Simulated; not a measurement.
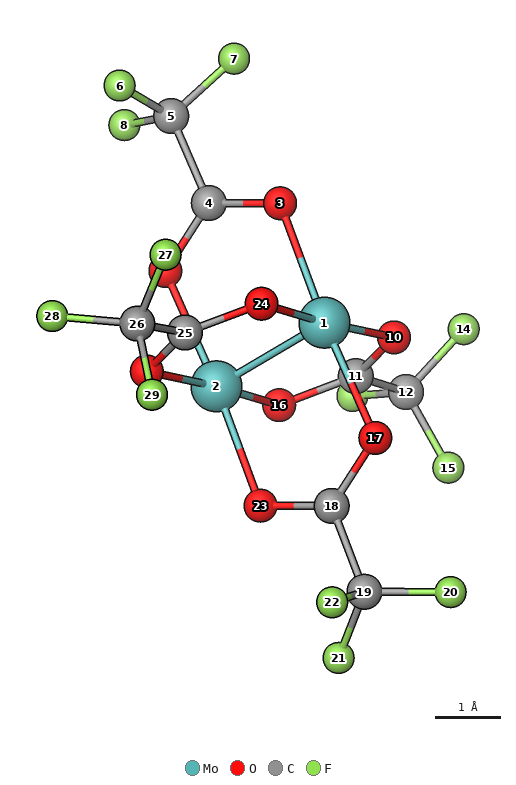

The input geometry (ball-and-stick view, seen at a tilt; atoms are numbered from 1 in the order of the input). Sticks mark near contacts.

Run report: C₈F₁₂Mo₂O₈, single-point calculation

System: C₈F₁₂Mo₂O₈ (Mo2(O2CCF3)4).
Method: RHF/def2-SVP.

The geometry comes from this level: PBE-D4/def2-SVP.

The input
```yaml
crystal:
  periodic: [false, false, false]
  atoms:
    - {symbol: Mo, position_ang: [0.981765, -0.029053, -0.391379]}
    - {symbol: Mo, position_ang: [-0.983065, 0.100518, 0.370565]}
    - {symbol: O, position_ang: [1.607105, 1.594396, 0.759481]}
    - {symbol: C, position_ang: [0.725691, 2.135008, 1.506471]}
    - {symbol: C, position_ang: [1.156754, 3.288434, 2.428795]}
    - {symbol: F, position_ang: [1.545257, 2.777638, 3.617809]}
    - {symbol: F, position_ang: [2.184766, 3.964362, 1.896665]}
    - {symbol: F, position_ang: [0.137152, 4.133752, 2.638892]}
    - {symbol: O, position_ang: [-0.483156, 1.732336, 1.569290]}
    - {symbol: O, position_ang: [0.528717, 1.261388, -1.965920]}
    - {symbol: C, position_ang: [-0.665662, 1.707358, -2.010112]}
    - {symbol: C, position_ang: [-1.062538, 2.612432, -3.189279]}
    - {symbol: F, position_ang: [-2.047931, 3.449482, -2.834527]}
    - {symbol: F, position_ang: [-0.010537, 3.327626, -3.613204]}
    - {symbol: F, position_ang: [-1.498324, 1.840547, -4.208887]}
    - {symbol: O, position_ang: [-1.561396, 1.398857, -1.155818]}
    - {symbol: O, position_ang: [0.483168, -1.665068, -1.585544]}
    - {symbol: C, position_ang: [-0.724589, -2.070355, -1.519909]}
    - {symbol: C, position_ang: [-1.120135, -3.317686, -2.329092]}
    - {symbol: F, position_ang: [-0.389586, -3.407529, -3.449792]}
    - {symbol: F, position_ang: [-2.420234, -3.279957, -2.654352]}
    - {symbol: F, position_ang: [-0.894967, -4.417721, -1.577981]}
    - {symbol: O, position_ang: [-1.606589, -1.527182, -0.775423]}
    - {symbol: O, position_ang: [1.560716, -1.326076, 1.136772]}
    - {symbol: C, position_ang: [0.666382, -1.630757, 1.993684]}
    - {symbol: C, position_ang: [1.027709, -2.631974, 3.104642]}
    - {symbol: F, position_ang: [2.336496, -2.575132, 3.388563]}
    - {symbol: F, position_ang: [0.325385, -2.376595, 4.218288]}
    - {symbol: F, position_ang: [0.730745, -3.880951, 2.684528]}
    - {symbol: O, position_ang: [-0.529100, -1.188099, 1.946762]}
basis:
  gaussian: {orbitals: def2-SVP, fitting: {mean_field: def2-universal-jkfit}}
hamiltonian: {xc: {name: HF}, pseudopotentials: {relativity: none}}
multiplicity: 3
output: {forces: true}
```

Machine: 2 CPU threads, shared host.

Run as:
```bash
dft run in.yaml --threads 2 --pin off --events-out ev --progress --plain --max-ram 32768MiB --backend cuda --devices 0, --max-vram 18GiB
```

Output
```
Error: YAML parse error: error: line 37 column 1: unknown field `multiplicity`, expected one of crystal, accuracy, basis, kpoints, hamiltonian, magnetization, projection, total_charge, correlation, batch, efield, external_charges, scf, relax, neb, saddle, md, ramp, phonons, dielectric, real_time, elastic, magnetic_configurations, gw, evaluate, workflow, output, checkpoint, execution
  --> <input>:37:1
   |
35 |   gaussian: {orbitals: def2-SVP, fitting: {mean_field: def2-unive…
36 | hamiltonian: {xc: {name: HF}, pseudopotentials: {relativity: none…
37 | multiplicity: 3
   | ^ unknown field `multiplicity`, expected one of crystal, accuracy, basis, kpoints, hamiltonian, magnetization, projection, total_charge, correlation, batch, efield, external_charges, scf, relax, neb, saddle, md, ramp, phonons, dielectric, real_time, elastic, magnetic_configurations, gw, evaluate, workflow, output, checkpoint, execution
38 | output: {forces: true}
   |
```

Outcome

| quantity | value |
| --- | --- |
| outcome | refused by the program |

Diagnosis

The input was spoiled on purpose: key. The program refused the input: “YAML parse error: error: line 37 column 1: unknown field `multiplicity`, expected one of crystal, accuracy, basis, kpoints, hamiltonian, magnetization, projection, total_charge, correlation, batch, efield, external_charges, scf, relax, neb, saddle, md, ramp, phonons, dielectric, real_time, elastic, …”

The run behind this (30 atoms in its input) lasted 0.05 s of wall time on one NVIDIA H100 GPU, with 2 threads of AMD EPYC 7R13. The machine and GPU were shared, so the time is rough. The program was a development build.
